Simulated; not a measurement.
# Pair distribution of amorphous Li₃PS₄

Amorphous Li₃PS₄ at 1.95 g/cm³. 120 atoms were held at 1500 K for 1 ps with the machine-learned potential MACE-MP-0b2 and cooled to 300 K within 6.6 ps, a quench that leaves the atoms little time to order. After that cell and atoms were relaxed with PBEsol. g(r) compares the number of pairs at each distance with that of a uniform spread of atoms; distances are smeared by 0.07 Å.

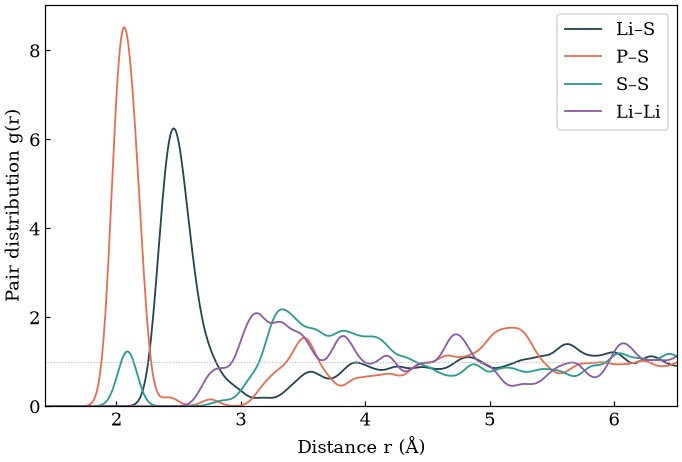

g(r) of Li–S peaks at 2.5 Å. Counted to 3.2 Å, a Li atom has 4.5 S neighbours on average, and 0.1 Å more makes that 4.6. The P–S bonds average 2.11 Å, with a spread of 0.13 Å. Any cutoff between 2.76 and 3.15 Å counts the same neighbours: 3.13 for each P atom on average. Beyond 6.5 Å, half the width of the box, the cell's own copies would show.

Values given without a source come from calculations.

The run (cell relaxation, PBEsol, Li3PS4, 120 atoms, k-mesh 1×1×1, cutoff 420 eV) took 19 min on 4 threads of Arm Neoverse V1, shared host.
